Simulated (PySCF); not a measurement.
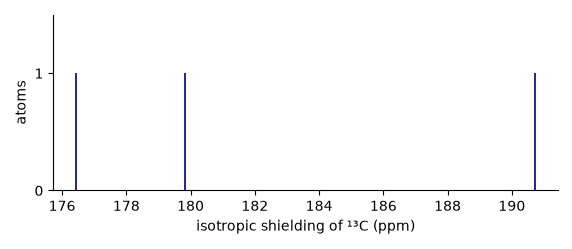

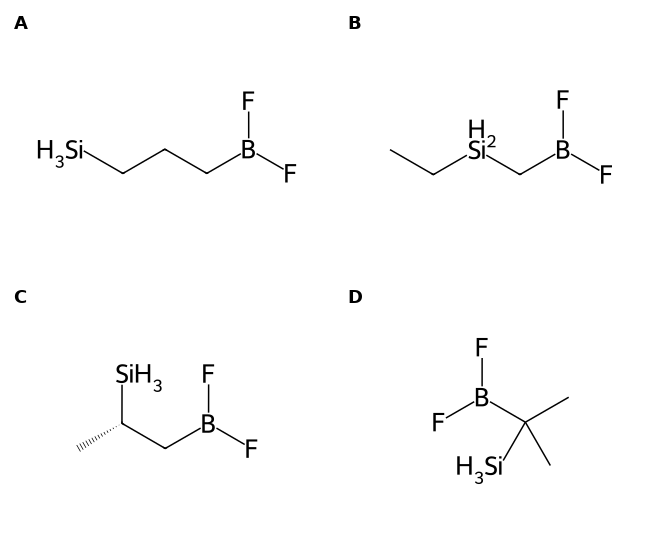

The sticks are computed shieldings of one of the molecules, for one fixed geometry (GFN2-xTB) with near-equal lines merged to their mean. Low shielding means a high chemical shift. Method: GIAO PBE0/pcSseg-1 NMR shielding, non-relativistic, gas phase (PySCF 2.14.0).

Which molecule gives this pattern?

Answer. B, `CC[SiH2]CB(F)F`. Its 3 C atoms give lines at 176.4, 179.8, 190.7 ppm.

The geometry is semi-empirical. Around B, Si such bond lengths and angles can be off by a tenth of an ångström or more and by several degrees, and values that hang on the shape move with them.

Cost: 4 timed runs behind this (PBE0/pcSseg-1 NMR shielding; inputs of 16 atoms) needed 24 to 32 s of wall time each, on one thread of Arm Neoverse V1. The hosts were shared, so the times are rough.
